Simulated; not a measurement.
System: VCrB2, space group P6/mmm, 4 atoms in the cell.

```
V Cr B
1.0
     3.53637    0.00000    0.00000
    -1.76819    3.06259    0.00000
     0.00000    0.00000    4.47437
V Cr B
1 1 2
Direct
  0.00000 0.00000 0.50000
  0.00000 0.00000 0.00000
  0.33333 0.66667 0.00000
  0.66667 0.33333 0.00000
```

DFT PBE, scalar-relativistic, plane waves, PAW, spin-polarised, 18×18×10 k mesh.

What will the band structure and density of states look like? The path is Γ–M–K–Γ–A–L–H–A|L–M|H–K.

A metal: bands cross the Fermi level along this path. At K the nearest levels lie 0.06 eV below and 1.18 eV above the Fermi level. The density of states at the Fermi level is about 3.8 per eV and cell (mean within 0.25 eV), or 0.96 per atom. By projected weight, the states within 0.3 eV of the Fermi level are V 3d (45 %), Cr 3d (35 %) and B 2p (15 %).

The structure is an invented one, so it need not be a known or stable phase.

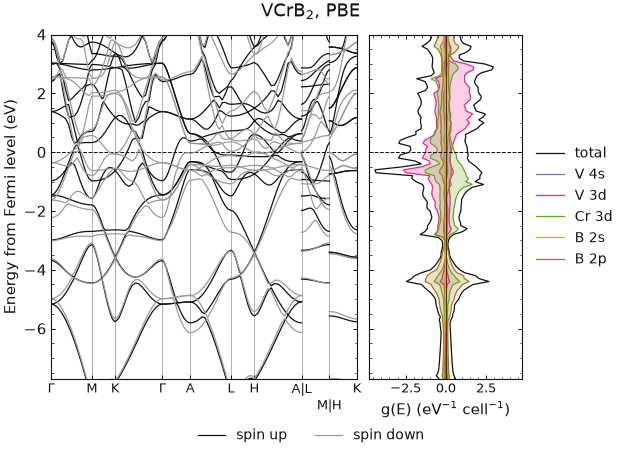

Band structure and density of states. Energies are counted from the Fermi level. The partial curves are projected on Löwdin-orthogonalised atomic shells. Spin-down states are drawn negative.

Time and hardware: the run behind this (4 atoms in its input, 2 SCF iterations) took 91 s (wall time) on one thread of Intel Xeon at 2.7 GHz, with a peak memory of 0.71 GiB. Launch command: `dft run input.yaml --threads 1 --pin off --max-ram 2560MiB --backend cpu --events-out ev --progress --plain --runs-dir out`. The host was shared, and the program was a development build.
